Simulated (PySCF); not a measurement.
# C4H7ClO2Si (SMILES O=COC/C=C\[SiH2]Cl): what the fields show

```json
{"atom": "O", "x (Å)": "-0.8536", "y (Å)": "1.6462", "z (Å)": "-0.5533"}
{"atom": "C", "x (Å)": "-1.9081", "y (Å)": "1.1238", "z (Å)": "-0.3419"}
{"atom": "O", "x (Å)": "-2.1371", "y (Å)": "0.0657", "z (Å)": "0.4081"}
{"atom": "C", "x (Å)": "-0.9886", "y (Å)": "-0.5518", "z (Å)": "1.0223"}
{"atom": "C", "x (Å)": "-0.2187", "y (Å)": "-1.3431", "z (Å)": "0.0092"}
{"atom": "C", "x (Å)": "0.9506", "y (Å)": "-0.9939", "z (Å)": "-0.5067"}
{"atom": "Si", "x (Å)": "2.0177", "y (Å)": "0.5276", "z (Å)": "-0.1619"}
{"atom": "Cl", "x (Å)": "2.3428", "y (Å)": "1.4024", "z (Å)": "-1.9421"}
{"atom": "H", "x (Å)": "-2.8692", "y (Å)": "1.4812", "z (Å)": "-0.7509"}
{"atom": "H", "x (Å)": "-0.3642", "y (Å)": "0.2233", "z (Å)": "1.4714"}
{"atom": "H", "x (Å)": "-1.4051", "y (Å)": "-1.2004", "z (Å)": "1.7960"}
{"atom": "H", "x (Å)": "-0.7326", "y (Å)": "-2.2354", "z (Å)": "-0.3309"}
{"atom": "H", "x (Å)": "1.3654", "y (Å)": "-1.6609", "z (Å)": "-1.2555"}
{"atom": "H", "x (Å)": "3.2970", "y (Å)": "0.0118", "z (Å)": "0.3390"}
{"atom": "H", "x (Å)": "1.4993", "y (Å)": "1.5113", "z (Å)": "0.7754"}
```

Geometry: GFN2-xTB.

The calculation used PBE0/pcSseg-1, SCF density, gas phase, non-relativistic in PySCF.

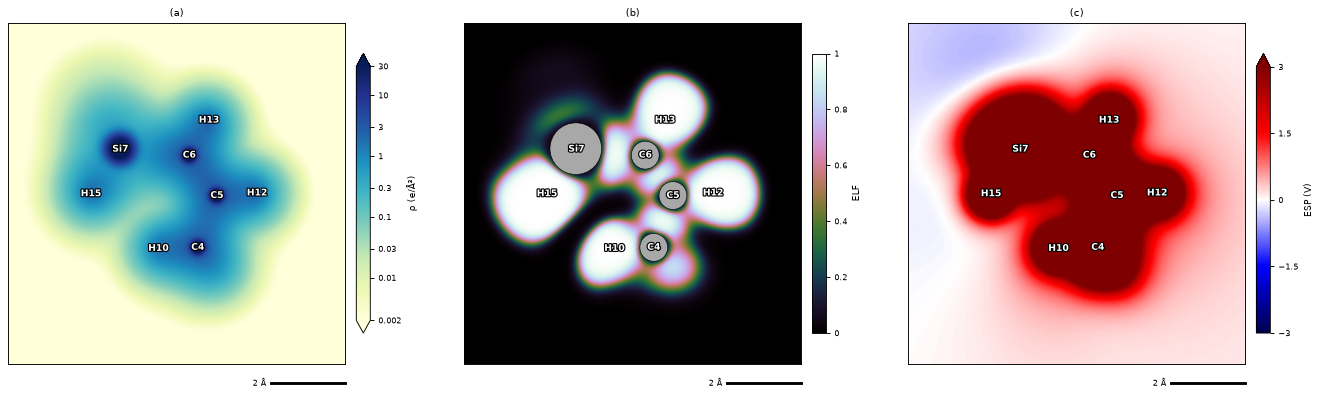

Figure 1. (a) electron density; (b) electron localisation function; (c) electrostatic potential on the plane of atoms C5, C6 and H13. Grey discs cover the atomic cores in the ELF map.

Read the bonding off the picture.

Answer.
- Atoms in the plane: C, Si and H.
- C–C (1.32 Å): ρ at the midpoint is about 2.3 e/Å³; the ELF peaks at about 0.90 between the atoms: a multiple bond.
- C–Si (1.89 Å): ρ at the midpoint is about 0.93 e/Å³; the ELF peaks at about 0.95 between the atoms: localised, covalent bonding.
- C–H (1.08 Å): ρ is about 2 e/Å³ halfway; the ELF climbs to about 1 towards the hydrogen, as it does in any bond to H: a covalent bond by its length.
- C–C (1.50 Å): ρ at the midpoint is about 1.8 e/Å³; the ELF peaks at about 0.95 between the atoms (a shared electron pair).
- In this plane, outside the dense part of the molecule, the potential is most negative (−0.4 V) near Cl8, which lies off the plane.

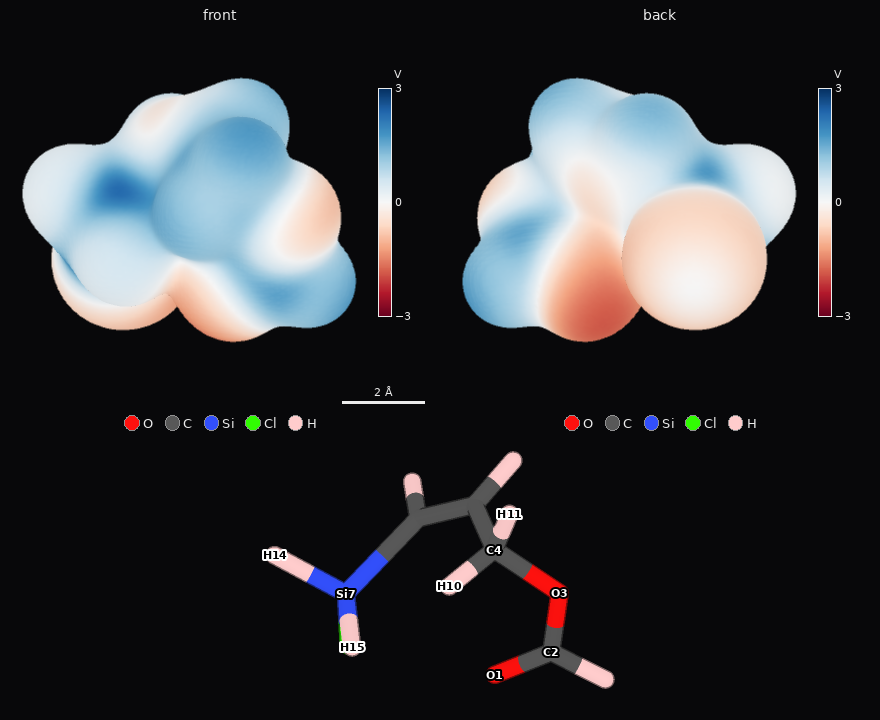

Figure 2. The molecular electrostatic potential painted on the density surface at 0.004 e/bohr³, seen from the front and from behind; the colour scale runs from red (negative) to blue (positive). The bare structure is drawn below in the same view.

Which sites attract a positive test charge, and which a negative one?

Answer. A positive charge is drawn to the negative regions and a negative charge to the positive ones. The most negative region (about −1.8 V) lies over O1, the most positive (about +2.0 V) over Si7. O1 is a likely acceptor of a hydrogen bond.

Time and hardware: the PBE0/pcSseg-1 NMR shielding run behind this (15 atoms in its input) took 62 s on one thread of Intel Xeon at 2.7 GHz, with a peak memory of 0.83 GiB. The host was shared with other jobs.
